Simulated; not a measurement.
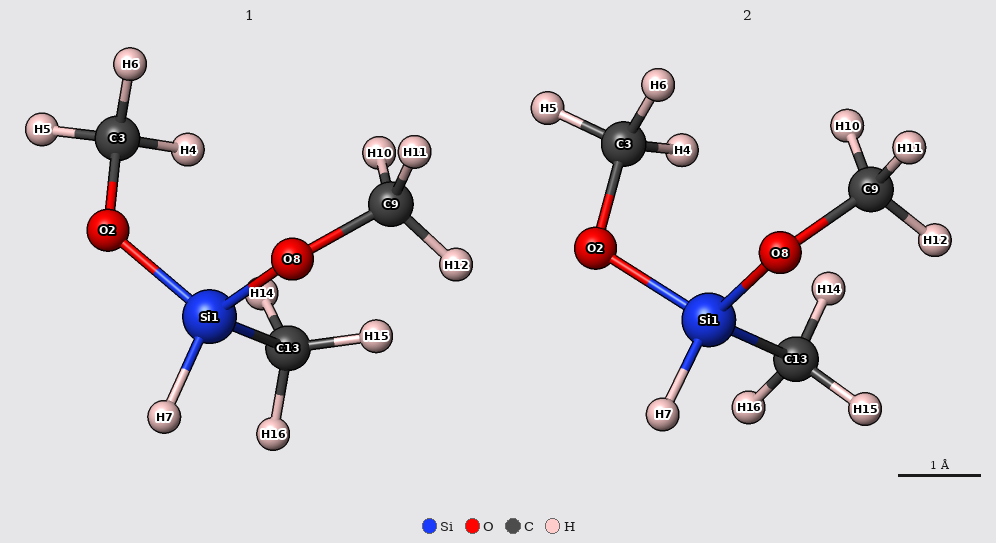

Two geometries of C$_{3}$H$_{10}$O$_{2}$Si, drawn at one scale. One is the start of a relaxation, the other its converged end. Style: ball-and-stick. Shown at a tilt.

These are results of RKS r2SCAN-D4/STO-3G, not measurements. (no spin polarisation; force threshold 0.02 eV/Å; at most 40 steps)

Q: Which of the two is the end point?

A: Structure 2 is the relaxed one. The run prepares the start of a later molecular dynamics calculation, from a guessed geometry. The energy falls by 13.8 kcal/mol in 13 accepted moves (15 points after the start). The largest force component goes from 2.4 to 0.0069 eV/Å. The line search rejected the trial steps at points 7, 11 of the run, counted from 0. The largest moves after the best rigid fit, 0.92 Å, are those of H14 and H15. By element the largest moves are H 0.92 Å, C 0.33 Å, O 0.29 Å, Si 0.05 Å. Near-neighbour distances that change, for instance: Si1–O2 1.680 → 1.718 Å, O2–C3 1.420 → 1.458 Å, C13–H14 1.110 → 1.095 Å, C13–H15 1.110 → 1.096 Å. Bond angles that change, for instance: Si1–O2–C3 125.0° → 112.0°, Si1–O8–C9 125.0° → 113.0°, O2–Si1–H7 109.5° → 102.7°. Among other motions, groups turn about Si1–C13 by about 50°, O2–C3 by about 30°.

Limits of the set-up: STO-3G is a minimal basis, so the numbers are rough.

Cost: the r2SCAN-D4/STO-3G relaxation behind this (16 atoms in its input) took 1.8 min of wall time on one thread of Arm Neoverse V1, with a peak memory of 0.16 GiB. Launch command: `dft run input.yaml --threads 1 --pin off --max-ram 2048MiB --backend cpu --events-out ev --progress --plain --runs-dir out`. The host was shared, so the time is rough. The program was a development build.
